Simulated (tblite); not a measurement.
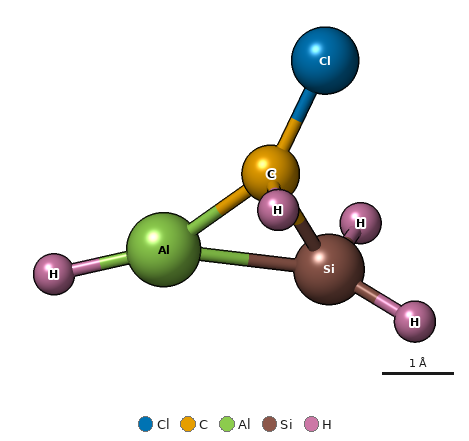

The structure as given in the input (ball-and-stick view, seen at a tilt). Sticks mark near contacts.

## Run report: CH4AlClSi, geometry relaxation (part 1 of 2)

- system: CH4AlClSi, SMILES Cl[CH]1[AlH][SiH2]1
- method: GFN1-xTB, R-SCC (tblite 0.8.0)

The geometry comes from this level: GFN2-xTB.

Input file (xtb_job.py)
```python
# GFN1-xTB geometry optimisation
import json
import numpy as np
from tblite.interface import Calculator
from tblite.interface import symbols_to_numbers
from scipy.optimize import minimize

symbols = list(map(str, np.loadtxt("molecule.xyz", skiprows=2, usecols=0, dtype=str, ndmin=1)))
numbers = np.array(symbols_to_numbers(symbols))
positions = np.loadtxt("molecule.xyz", skiprows=2, usecols=(1, 2, 3), ndmin=2) / 0.52917721

calculator = Calculator("GFN1-xTB", numbers, positions, charge=0, uhf=0)
calculator.set("verbosity", 0)
calculator.set("accuracy", 0.01)
last, frames, energies, grads = [None], [], [], []

def fun(x):
    calculator.update(x.reshape(-1, 3))
    last[0] = calculator.singlepoint(last[0])
    return float(last[0].get('energy')), last[0].get('gradient').ravel()

def show(x):
    e, g = fun(x)
    frames.append(x.reshape(-1, 3).tolist())
    energies.append(e)
    grads.append(g.reshape(-1, 3).tolist())
    print(f"{len(energies) - 1:4d} {e:16.9f} {np.abs(g).max():12.3e} {np.linalg.norm(g):12.3e}")

print("step      energy/Eh       max grad     grad norm")
show(positions.ravel())
opt = minimize(fun, positions.ravel(), jac=True, method="BFGS", callback=show, options={"gtol": 3e-05, "maxiter": 500})
print("converged:", opt.success, "-", opt.message)
fun(opt.x)
result = last[0]
final = opt.x.reshape(-1, 3)
print("final geometry (angstrom)")
for s, p in zip(symbols, final * 0.529177210903):
    print(f"{s:<2} {p[0]:12.6f} {p[1]:12.6f} {p[2]:12.6f}")
print(f"E(total): {result.get('energy') * 2625.4996:.8f} kJ/mol")
eps = np.atleast_2d(result.get("orbital-energies")) * 27.211386
occ = np.atleast_2d(result.get("orbital-occupations"))
filled = occ.sum(axis=0) if eps.shape[0] == 1 else occ[0]
homo = np.nonzero(filled > 0.5)[0].max()
print(f"HOMO {eps[0, homo]:.4f} eV")
if homo + 1 < eps.shape[1]:
    print(f"LUMO {eps[0, homo + 1]:.4f} eV, gap {eps[0, homo + 1] - eps[0, homo]:.4f} eV")
mu = result.get("dipole") * 2.541746
print(f"Dipole moment: {np.linalg.norm(mu):.4f} D, components " + " ".join(f"{c:.4f}" for c in mu))
q = result.get("charges")
print("Charges:", " ".join(f"{s}{i + 1}={c:+.4f}" for i, (s, c) in enumerate(zip(symbols, q))))
out = {k: np.asarray(result.get(k)).tolist() for k in ("energy", "gradient", "charges", "dipole", "orbital-energies", "orbital-occupations")}
out.update(symbols=symbols, positions=(positions * 0.529177210903).tolist(), final=final.tolist(), frames=frames, step_energies=energies, grads=grads, success=bool(opt.success))
json.dump(out, open("results.json", "w"))
```

File molecule.xyz
```
8
start geometry
Cl    -2.395850     0.500410    -0.795370
C     -0.659710     0.602680    -0.335870
Al     0.723330     0.957520     1.088270
Si     0.467460    -1.095690    -0.146700
H     -0.185060     1.113190    -1.199450
H      1.411670     1.873840     2.204760
H      0.912640    -1.793030    -1.377530
H     -0.274490    -2.158930     0.561890
```

Run as:
```bash
python xtb_job.py
```

What the program printed
```
step      energy/Eh       max grad     grad norm
   0    -11.550008965    2.711e-02    4.370e-02
   1    -11.551728201    2.249e-02    3.545e-02
   2    -11.554379789    1.182e-02    2.297e-02
   3    -11.555897525    1.499e-02    2.572e-02
   4    -11.556535937    1.409e-02    2.305e-02
   5    -11.557540854    7.335e-03    1.572e-02
   6    -11.558331242    6.561e-03    1.705e-02
   7    -11.558812714    8.187e-03    2.095e-02
   8    -11.559717609    1.079e-02    2.547e-02
   9    -11.561417843    1.495e-02    3.066e-02
  10    -11.563881244    1.517e-02    3.472e-02
  11    -11.565044005    1.389e-02    3.073e-02
  12    -11.566369729    1.398e-02    2.938e-02
  13    -11.567501047    1.178e-02    2.132e-02
  14    -11.568320091    7.450e-03    1.775e-02
  15    -11.568794130    8.199e-03    1.910e-02
  16    -11.569583036    7.684e-03    2.112e-02
  17    -11.570785782    1.081e-02    2.432e-02
  18    -11.571945054    1.309e-02    2.620e-02
  19    -11.572796143    1.288e-02    2.364e-02
  20    -11.573692149    8.272e-03    1.712e-02
  21    -11.574175606    5.573e-03    1.252e-02
  22    -11.574423338    5.443e-03    1.085e-02
  23    -11.574624786    4.308e-03    1.020e-02
  24    -11.574764485    6.431e-03    9.851e-03
  25    -11.574874589    3.596e-03    7.441e-03
  26    -11.574959611    2.608e-03    6.016e-03
  27    -11.575034742    2.417e-03    5.700e-03
  28    -11.575095389    2.658e-03    5.624e-03
  29    -11.575157118    3.782e-03    5.470e-03
  30    -11.575212811    3.577e-03    5.323e-03
  31    -11.575270543    2.162e-03    5.162e-03
  32    -11.575325004    2.193e-03    5.041e-03
  33    -11.575375434    2.386e-03    4.975e-03
  34    -11.575420137    2.425e-03    4.816e-03
  35    -11.575463915    2.271e-03    4.663e-03
  36    -11.575513587    2.610e-03    4.826e-03
  37    -11.575567971    2.725e-03    5.373e-03
  38    -11.575629181    3.163e-03    5.930e-03
  39    -11.575701119    3.573e-03    5.875e-03
  40    -11.575765350    2.494e-03    4.673e-03
  41    -11.575802742    1.625e-03    3.178e-03
  42    -11.575821809    1.384e-03    2.479e-03
  43    -11.575832207    1.456e-03    2.411e-03
  44    -11.575844896    1.354e-03    2.496e-03
  45    -11.575864628    1.407e-03    2.592e-03
  46    -11.575888629    1.344e-03    2.364e-03
  47    -11.575901794    7.097e-04    1.694e-03
  48    -11.575907324    5.441e-04    1.283e-03
  49    -11.575910022    5.031e-04    1.261e-03
  50    -11.575914463    5.206e-04    1.430e-03
  51    -11.575921986    8.151e-04    1.729e-03
  52    -11.575934308    1.048e-03    2.014e-03
  53    -11.575951062    1.035e-03    1.943e-03
  54    -11.575958793    6.259e-04    1.242e-03
  55    -11.575961745    2.974e-04    6.104e-04
  56    -11.575962359    2.592e-04    5.354e-04
  57    -11.575962919    2.837e-04    5.515e-04
  58    -11.575963854    3.022e-04    5.970e-04
  59    -11.575965369    2.679e-04    6.404e-04
  60    -11.575967367    2.324e-04    6.192e-04
  61    -11.575968221    1.971e-04    4.844e-04
  62    -11.575968689    1.621e-04    3.886e-04
  63    -11.575968937    1.417e-04    3.858e-04
  64    -11.575969358    1.518e-04    4.364e-04
  65    -11.575970083    2.292e-04    5.569e-04
  66    -11.575971315    3.440e-04    7.486e-04
  67    -11.575973277    4.876e-04    9.909e-04
  68    -11.575975830    5.566e-04    1.161e-03
  69    -11.575977728    5.492e-04    1.007e-03
  70    -11.575979469    4.261e-04    6.564e-04
  71    -11.575980269    2.713e-04    5.636e-04
  72    -11.575980971    3.670e-04    6.437e-04
  73    -11.575982035    4.708e-04    8.045e-04
  74    -11.575983781    5.582e-04    9.667e-04
  75    -11.575986614    5.740e-04    1.059e-03
  76    -11.575990635    4.312e-04    9.320e-04
  77    -11.575993060    2.081e-04    5.653e-04
  78    -11.575994015    1.009e-04    2.560e-04
  79    -11.575994219    6.973e-05    1.771e-04
  80    -11.575994269    7.065e-05    1.595e-04
  81    -11.575994331    7.844e-05    1.594e-04
  82    -11.575994434    8.623e-05    1.871e-04
  83    -11.575994613    1.056e-04    2.219e-04
  84    -11.575994918    1.197e-04    2.724e-04
  85    -11.575995385    1.179e-04    2.862e-04
  86    -11.575995770    9.659e-05    2.315e-04
  87    -11.575995908    5.185e-05    1.119e-04
  88    -11.575995952    3.349e-05    5.535e-05
  89    -11.575995957    3.084e-05    5.156e-05
  90    -11.575995962    2.923e-05    5.090e-05
converged: True - Optimization terminated successfully.
final geometry (angstrom)
Cl    -2.461464     0.435502    -1.043170
C     -0.773818     0.443251    -0.396267
Al     1.350598     0.544375     1.116105
Si     0.193040    -1.049046    -0.270187
H     -0.326975     1.434845    -0.589053
H      1.304812     2.073070     1.836935
H      1.168062    -1.755757    -1.139843
H     -0.454265    -2.126249     0.485480
E(total): -30392.77276702 kJ/mol
HOMO -9.9249 eV
LUMO -7.2945 eV, gap 2.6304 eV
Dipole moment: 6.1515 D, components 5.5931 -2.2288 1.2610
Charges: Cl1=-0.1808 C2=-0.1541 Al3=+0.3085 Si4=+0.2517 H5=+0.0502 H6=-0.1779 H7=-0.0528 H8=-0.0447
```

Trajectory as extended XYZ (Å, eV, eV/Å), 26 of the 91 frames kept, from step=0 to step=90
```
8
Properties=species:S:1:pos:R:3:forces:R:3 step=0 energy=-314.29176
Cl   -2.3958    0.5004   -0.7954   -0.5130   0.2606  -0.0084
C    -0.6597    0.6027   -0.3359    0.0968  -1.3941  -0.4620
Al    0.7233    0.9575    1.0883    0.4442  -0.6330  -0.0493
Si    0.4675   -1.0957   -0.1467   -0.0238   1.2349   0.2063
H    -0.1851    1.1132   -1.1994    0.1688   0.2860   0.1305
H     1.4117    1.8738    2.2048    0.0081   0.3959   0.2130
H     0.9126   -1.7930   -1.3775   -0.1000  -0.1279   0.0839
H    -0.2745   -2.1589    0.5619   -0.0810  -0.0225  -0.1140
8
Properties=species:S:1:pos:R:3:forces:R:3 step=4 energy=-314.46936
Cl   -2.4342    0.5224   -0.7966   -0.0023   0.0495  -0.0551
C    -0.6630    0.5018   -0.3849   -0.3000   0.2054  -0.2037
Al    0.7721    0.9125    1.0961    0.3897  -0.0386   0.2267
Si    0.4618   -1.0347   -0.1484   -0.0965  -0.7244  -0.4023
H    -0.1753    1.1331   -1.1756   -0.0705   0.0080   0.3093
H     1.4080    1.9106    2.2201   -0.1167   0.2290   0.0004
H     0.9036   -1.7992   -1.3585    0.0454  -0.0263   0.1981
H    -0.2731   -2.1466    0.5479    0.1510   0.2975  -0.0733
8
Properties=species:S:1:pos:R:3:forces:R:3 step=7 energy=-314.53132
Cl   -2.4598    0.5411   -0.8062    0.0311  -0.0428  -0.1667
C    -0.6920    0.4577   -0.4260    0.0674   0.2185   0.4210
Al    0.8439    0.8712    1.1195    0.1859  -0.2961  -0.0837
Si    0.4426   -1.0537   -0.1885   -0.3338   0.3508  -0.1260
H    -0.1767    1.1505   -1.1305   -0.0938   0.1276   0.0769
H     1.3924    1.9607    2.2302   -0.1267   0.1582  -0.0507
H     0.9088   -1.8146   -1.3349    0.3359  -0.3908  -0.3165
H    -0.2594   -2.1129    0.5363   -0.0659  -0.1256   0.2456
8
Properties=species:S:1:pos:R:3:forces:R:3 step=11 energy=-314.70088
Cl   -2.5255    0.5877   -0.8744    0.1805  -0.1598  -0.1672
C    -0.7758    0.3923   -0.4732    0.4178   0.3175   0.1665
Al    1.1223    0.6871    1.1853    0.1436   0.0982  -0.0565
Si    0.3036   -1.0697   -0.3601   -0.3510   0.7142  -0.1057
H    -0.2104    1.2274   -0.9583   -0.3048   0.0874   0.1372
H     1.3102    2.1480    2.2426   -0.1527  -0.5336  -0.4662
H     1.0023   -1.9429   -1.3196    0.3019   0.0385  -0.0696
H    -0.2268   -2.0299    0.5578   -0.2353  -0.5625   0.5615
8
Properties=species:S:1:pos:R:3:forces:R:3 step=14 energy=-314.79003
Cl   -2.4957    0.5659   -0.8887    0.0053  -0.0950  -0.1046
C    -0.7506    0.4471   -0.4172   -0.1304   0.0036   0.0713
Al    1.1071    0.7043    1.1691    0.2018  -0.2155  -0.1786
Si    0.2798   -1.0521   -0.3574    0.0831  -0.3119   0.2379
H    -0.2274    1.2432   -0.9713    0.0348   0.3831   0.0308
H     1.3002    2.0975    2.2035   -0.1356  -0.2073  -0.2537
H     1.0270   -1.9389   -1.3353   -0.0968   0.3331   0.3023
H    -0.2404   -2.0671    0.5971    0.0379   0.1099  -0.1054
8
Properties=species:S:1:pos:R:3:forces:R:3 step=18 energy=-314.88867
Cl   -2.4821    0.5292   -0.9493    0.1042  -0.0901   0.0845
C    -0.7487    0.4790   -0.3729    0.1511   0.4938  -0.6733
Al    1.2203    0.6179    1.1207    0.0906  -0.0921  -0.0868
Si    0.2279   -1.0593   -0.3365    0.0712   0.1442   0.2242
H    -0.2572    1.3627   -0.9119   -0.2278  -0.6674   0.6059
H     1.2311    2.0274    2.0896   -0.0431  -0.0677  -0.1237
H     1.0568   -1.8816   -1.2705   -0.0706   0.1586   0.1095
H    -0.2481   -2.0752    0.6309   -0.0757   0.1206  -0.1404
8
Properties=species:S:1:pos:R:3:forces:R:3 step=22 energy=-314.95610
Cl   -2.4777    0.5038   -0.9808    0.0151  -0.0457   0.0364
C    -0.7503    0.4820   -0.4258   -0.1778  -0.1433  -0.0312
Al    1.3335    0.5399    1.0899    0.0875   0.2799   0.1691
Si    0.1989   -1.0317   -0.3046    0.0494  -0.0671  -0.0545
H    -0.2834    1.4020   -0.8077    0.1114   0.0993   0.0449
H     1.1789    1.9850    2.0022    0.0404  -0.1334  -0.1241
H     1.0647   -1.8233   -1.2031    0.0957   0.0332  -0.0920
H    -0.2646   -2.0577    0.6299   -0.2219  -0.0230   0.0514
8
Properties=species:S:1:pos:R:3:forces:R:3 step=25 energy=-314.96838
Cl   -2.4768    0.4939   -0.9823   -0.1849  -0.0072  -0.0449
C    -0.7601    0.4708   -0.4480    0.1169  -0.0072   0.0671
Al    1.3634    0.5476    1.0961    0.0118  -0.0262  -0.0584
Si    0.1987   -1.0245   -0.2972    0.0768  -0.1565   0.0933
H    -0.2809    1.4091   -0.7764    0.0060   0.0420   0.0318
H     1.1725    1.9644    1.9732    0.0219   0.0927   0.0209
H     1.0736   -1.8057   -1.1969    0.0915   0.0221  -0.0635
H    -0.2903   -2.0556    0.6316   -0.1399   0.0403  -0.0463
8
Properties=species:S:1:pos:R:3:forces:R:3 step=29 energy=-314.97607
Cl   -2.4918    0.4883   -0.9847    0.1945  -0.0188   0.0548
C    -0.7552    0.4595   -0.4547   -0.0576  -0.0341   0.0226
Al    1.3802    0.5496    1.0932   -0.0366  -0.0281  -0.0602
Si    0.2074   -1.0345   -0.2866   -0.0231   0.0465  -0.0437
H    -0.2805    1.4121   -0.7531   -0.0535  -0.0187   0.0131
H     1.1744    1.9714    1.9634    0.0307   0.0694   0.0066
H     1.0927   -1.7959   -1.2034    0.0249   0.0280   0.0466
H    -0.3272   -2.0505    0.6260   -0.0794  -0.0441  -0.0399
8
Properties=species:S:1:pos:R:3:forces:R:3 step=32 energy=-314.98064
Cl   -2.4796    0.4793   -0.9816    0.0071  -0.0258   0.0086
C    -0.7525    0.4528   -0.4535    0.0020  -0.0218   0.0655
Al    1.3867    0.5472    1.0801   -0.0055   0.0852   0.0500
Si    0.2095   -1.0365   -0.2799   -0.0564  -0.1085  -0.0707
H    -0.2885    1.4123   -0.7336    0.0197   0.0613  -0.0062
H     1.1786    1.9805    1.9529    0.0400  -0.0004  -0.0396
H     1.1102   -1.7822   -1.2009   -0.0195   0.0146   0.1051
H    -0.3645   -2.0534    0.6166    0.0126  -0.0047  -0.1128
8
Properties=species:S:1:pos:R:3:forces:R:3 step=36 energy=-314.98577
Cl   -2.4661    0.4650   -0.9768   -0.0748  -0.0364   0.0016
C    -0.7445    0.4520   -0.4300   -0.0078   0.0886  -0.0213
Al    1.3811    0.5587    1.0722   -0.0190  -0.0445   0.0030
Si    0.2017   -1.0516   -0.2859    0.0178   0.1342   0.0465
H    -0.2935    1.4178   -0.7229    0.0409  -0.0425   0.0444
H     1.1924    1.9947    1.9409    0.0204   0.0376  -0.0255
H     1.1273   -1.7737   -1.1861    0.0212  -0.0725   0.0230
H    -0.3984   -2.0629    0.5886    0.0013  -0.0646  -0.0717
8
Properties=species:S:1:pos:R:3:forces:R:3 step=40 energy=-314.99262
Cl   -2.4685    0.4320   -0.9689    0.0532   0.0289   0.0100
C    -0.7436    0.4541   -0.4218   -0.1282  -0.0126   0.0060
Al    1.3928    0.5621    1.0670   -0.0170  -0.0268   0.0423
Si    0.1948   -1.0470   -0.2807    0.0680  -0.0277   0.0522
H    -0.2900    1.4247   -0.6700   -0.0186   0.1269  -0.0447
H     1.2166    2.0259    1.9020    0.0184   0.0124  -0.0311
H     1.1594   -1.7668   -1.1416    0.0223  -0.0425  -0.0264
H    -0.4615   -2.0851    0.5140    0.0019  -0.0587  -0.0083
8
Properties=species:S:1:pos:R:3:forces:R:3 step=43 energy=-314.99444
Cl   -2.4672    0.4313   -0.9665   -0.0054   0.0331  -0.0110
C    -0.7480    0.4593   -0.4127    0.0540  -0.0084  -0.0068
Al    1.3818    0.5637    1.0711   -0.0027  -0.0037   0.0570
Si    0.1980   -1.0458   -0.2791    0.0070  -0.0074   0.0061
H    -0.2897    1.4304   -0.6768   -0.0749  -0.0167   0.0038
H     1.2244    2.0328    1.9007    0.0166   0.0014  -0.0352
H     1.1620   -1.7757   -1.1399   -0.0046   0.0025  -0.0024
H    -0.4612   -2.0959    0.5031    0.0099  -0.0008  -0.0115
```

Run time: the tblite run behind this (8 atoms in its input) took 3 s (wall time) on one thread of Intel Xeon at 2.5 GHz (Skylake/Cascade Lake). The host was shared with other jobs, which can slow a run.
